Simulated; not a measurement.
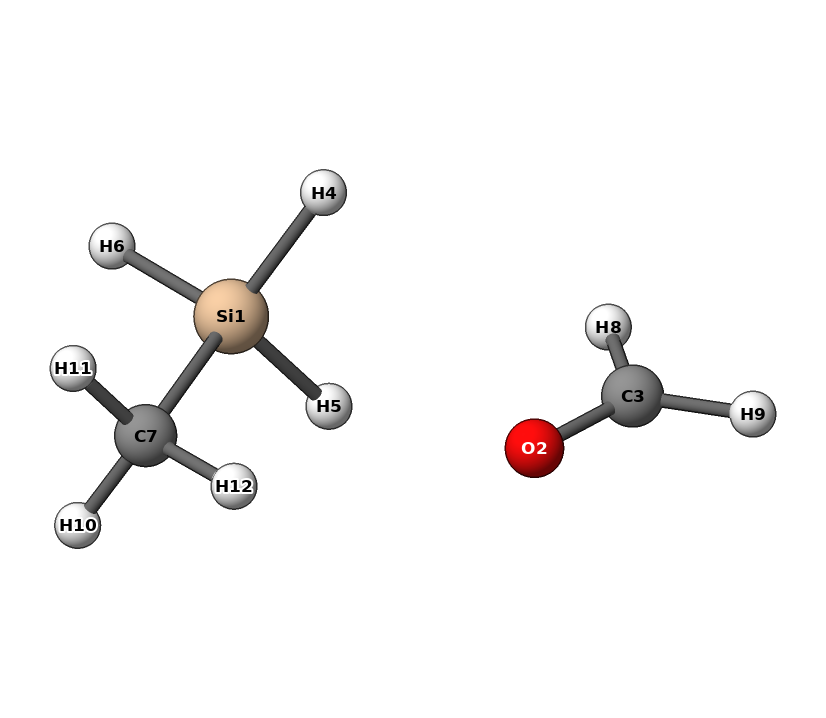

The questions are on Mulliken charges. The geometry was computed by an optimisation with PBE0-D4/def2-TZVP. Level of theory: RKS PBE0-D4/def2-TZVP.

Give the Mulliken charges atom by atom.

```json
{"atom": "Si1", "value (e)": "0.16"}
{"atom": "O2", "value (e)": "−0.25"}
{"atom": "C3", "value (e)": "0.05"}
{"atom": "H4", "value (e)": "−0.04"}
{"atom": "H5", "value (e)": "−0.04"}
{"atom": "H6", "value (e)": "−0.04"}
{"atom": "C7", "value (e)": "−0.49"}
{"atom": "H8", "value (e)": "0.11"}
{"atom": "H9", "value (e)": "0.11"}
{"atom": "H10", "value (e)": "0.14"}
{"atom": "H11", "value (e)": "0.14"}
{"atom": "H12", "value (e)": "0.16"}
```

Mulliken values depend strongly on the basis set and can even reverse the polarity of a bond.

The PBE0-D4/def2-TZVP vibrational analysis behind this (12 atoms in its input) took 2 min (wall time) on 4 threads of Arm Neoverse V1. The host was shared, so the time is rough. The program was a development build.
